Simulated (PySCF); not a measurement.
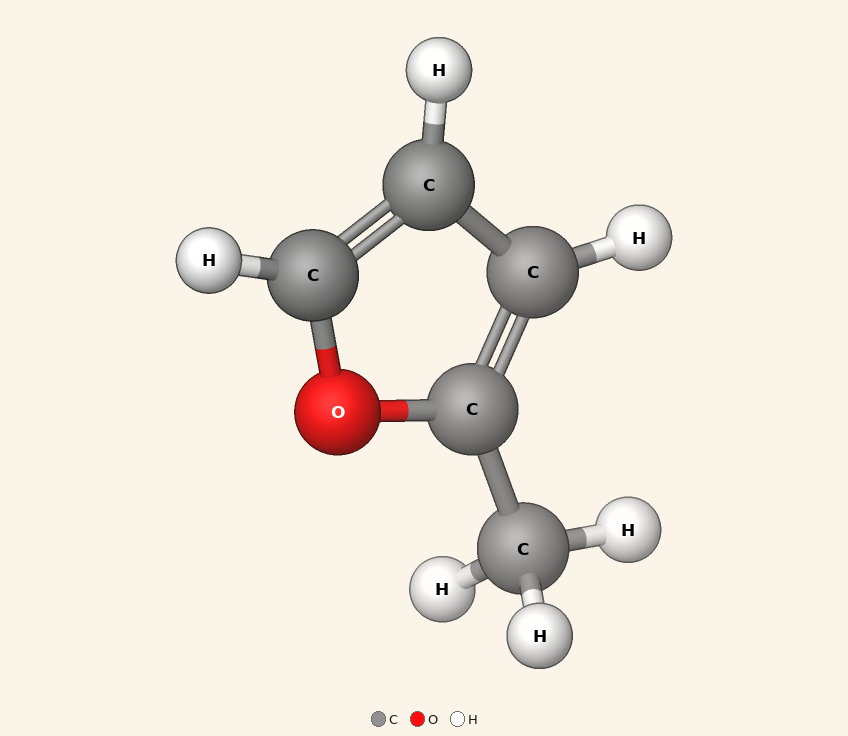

The picture shows a molecular structure as a ball-and-stick model. Multiple sticks mark multiple bonds (one Kekulé form).

The computed structure is the end point of a PBE0-D3(BJ)/def2-TZVP optimisation. No frequency run is at hand to confirm it as a minimum.

Count the atoms of each element.

C5H6O, 12 atoms: 5 carbon, 6 hydrogen and 1 oxygen.

Describe its rings.

Independent rings (smallest set): 1 of 5 members, 1 of them aromatic.

How many bonds of each kind are drawn?

6 C–H, 4 C–C, 2 C–O.

Give a SMILES string for it.

Cc1ccco1

The parts below concern this one geometry. Atoms keep their numbers from picture to picture.

## NMR shielding

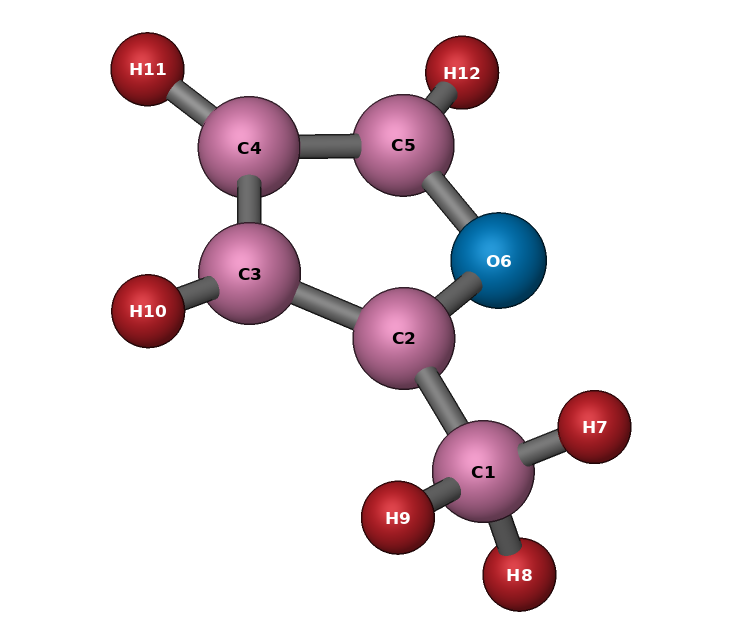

No frequency run is at hand to confirm it as a minimum. Method: GIAO ωB97X-D/pcSseg-2 NMR shielding, non-relativistic, gas phase (PySCF 2.14.0). Principal shieldings σ11 ≤ σ22 ≤ σ33, span Ω = σ33 − σ11, skew κ = 3(σiso − σ22)/Ω.

Give the shielding tensors of the O atoms.

```tsv
atom	σ11	σ22	σ33	σiso	Ω	κ
O6	−102.7	−59.6	228.6	22.1	331.3	0.74
```

Shieldings and span in ppm.

## Quadrupole coupling

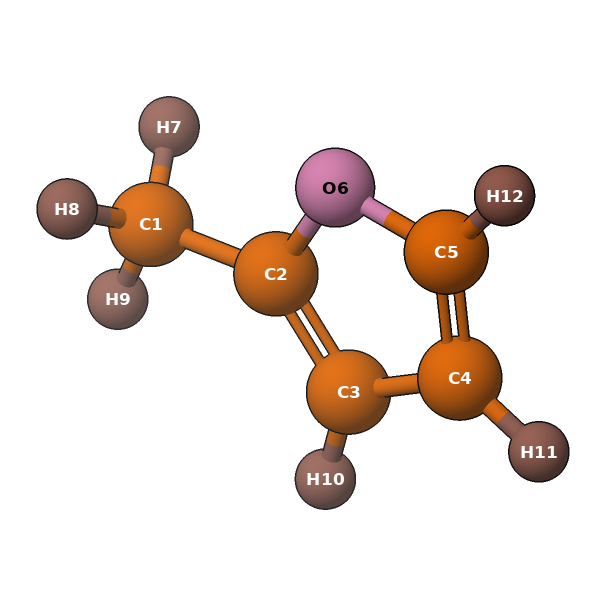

No frequency run is at hand to confirm it as a minimum. Electric field gradients from the ground-state density, PBE0/pcSseg-2 (PySCF 2.14.0), non-relativistic apart from any core potentials.

Give the largest field-gradient component, the quadrupole coupling constant and the asymmetry for 17O at O6 (Q = −25.6 mb), 2H at H7 (Q = 2.86 mb), 2H at H8 (Q = 2.86 mb).

```json
{"atom": "O6", "V_zz (a.u.)": "1.406", "e²qQ/h (MHz)": "−8.46", "η": "0.05"}
{"atom": "H7", "V_zz (a.u.)": "0.283", "e²qQ/h (MHz)": "0.190", "η": "0.03"}
{"atom": "H8", "V_zz (a.u.)": "0.282", "e²qQ/h (MHz)": "0.190", "η": "0.03"}
```

## Bond orders

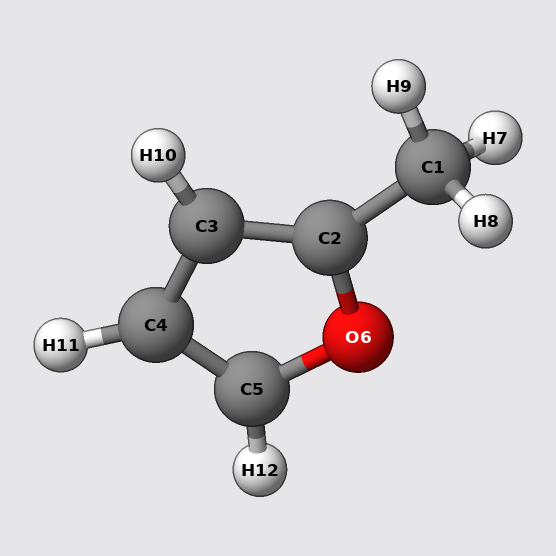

Every bond is drawn as one stick. No frequency run is at hand to confirm it as a minimum. Level of theory: PBE0/pcSseg-2 (PySCF 2.14.0).

List the Mayer bond orders of C1–C2, C1–H7, C1–H8, C1–H9, C2–C3, C2–O6, C3–C4, C3–H10, C4–C5, C4–H11, C5–O6, C5–H12. Atoms whose distances differ by more than 0.02 Å in this geometry are listed apart.

| bond | Mayer order | length (Å) |
| --- | --- | --- |
| C1–C2 | 1.00 | 1.477 |
| C1–H7 | 0.99 | 1.093 |
| C1–H8 | 0.99 | 1.094 |
| C1–H9 | 1.00 | 1.090 |
| C2–C3 | 1.58 | 1.356 |
| C2–O6 | 1.07 | 1.357 |
| C3–C4 | 1.30 | 1.428 |
| C3–H10 | 1.04 | 1.079 |
| C4–C5 | 1.64 | 1.352 |
| C4–H11 | 1.02 | 1.078 |
| C5–O6 | 1.11 | 1.354 |
| C5–H12 | 1.04 | 1.077 |

Wall time of the runs with 12 atoms in the input: PBE0/pcSseg-2 NMR shielding, 35 s; wB97X-D/pcSseg-2 NMR shielding, 43 s; PBE0-D3(BJ)/def2-TZVP geometry optimisation, 2.4 min. They ran on one thread of Arm Neoverse V1. The times give a sense of scale, and aren't a controlled comparison. The hosts were shared with other jobs, which can slow a run.
